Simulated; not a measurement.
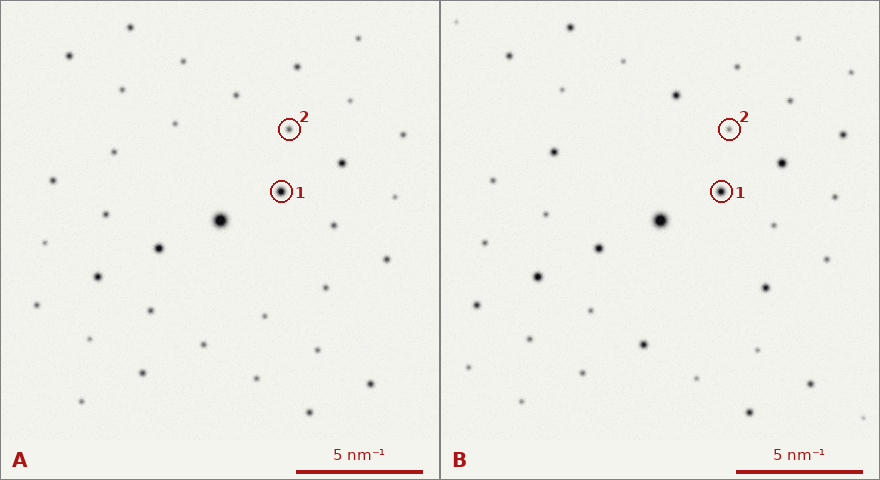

Kinematic electron diffraction patterns (300 kV, B = 0.5 Å², same scale) along [010] of the run's own cell, for the start and the end of one relaxation of GeN3 with DFT, PAW plane waves, pbe. k mesh 6×6×6. The start is a generated model structure, and the relaxation ends in the nearest stationary point of its symmetry, not necessarily the ground state. Spot 1 is 0 0 -1 and spot 2 is -1 0 -1 in both.

Start structure:

```yaml
crystal:
  lattice:
    - [-2.64128, 2.64128, 3.06548]
    - [2.64128, -2.64128, 3.06548]
    - [2.64128, 2.64128, -3.06548]
  atoms:
    - { symbol: N, position: [0.63594, 0.13594, 0.77188] }
    - { symbol: N, position: [0.13594, 0.36406, 0.50000] }
    - { symbol: N, position: [0.36406, 0.86406, 0.22812] }
    - { symbol: N, position: [0.86406, 0.63594, 0.50000] }
    - { symbol: Ge, position: [0.00000, 0.00000, 0.00000] }
    - { symbol: Ge, position: [0.50000, 0.50000, 0.00000] }
    - { symbol: N, position: [0.25000, 0.25000, 0.00000] }
    - { symbol: N, position: [0.75000, 0.75000, 0.00000] }
```

> Which pattern belongs to the start structure, and which to the relaxed one?

A is the start: its cell gives d(1) = 3.735 Å, d(2) = 2.204 Å and an angle of 27.7°. The spot positions hardly differ, so the intensities decide: those computed from the start structure match A, and B is the relaxed structure.

> Name reflections whose intensity changes strongly on relaxation.

2 0 -1 fades out of sight; 2 0 -2 goes from 8.4 to 48 % of the strongest spot; 1 0 -2 goes from 13 to 4.8 % of the strongest spot; 2 0 1 goes from 18 to 7 % of the strongest spot.

> What did the relaxation do to the structure and the energy?

The cell was held fixed; with the mean shift removed, the atoms moved by up to 0.43 Å relative to the cell (N most); the space group stayed I4/mcm (No. 140); the free energy fell by 1600 meV an atom.

Timing: the run behind this (8 atoms in its input) took 2 min of wall time on 2 threads of Arm Neoverse N1, with a peak memory of 0.42 GiB. Launch command: `dft run input.yaml --threads 2 --pin off --max-ram 2560MiB --backend cpu --events-out ev --progress --plain --runs-dir out`. The host was shared with other jobs. The program was a development build.
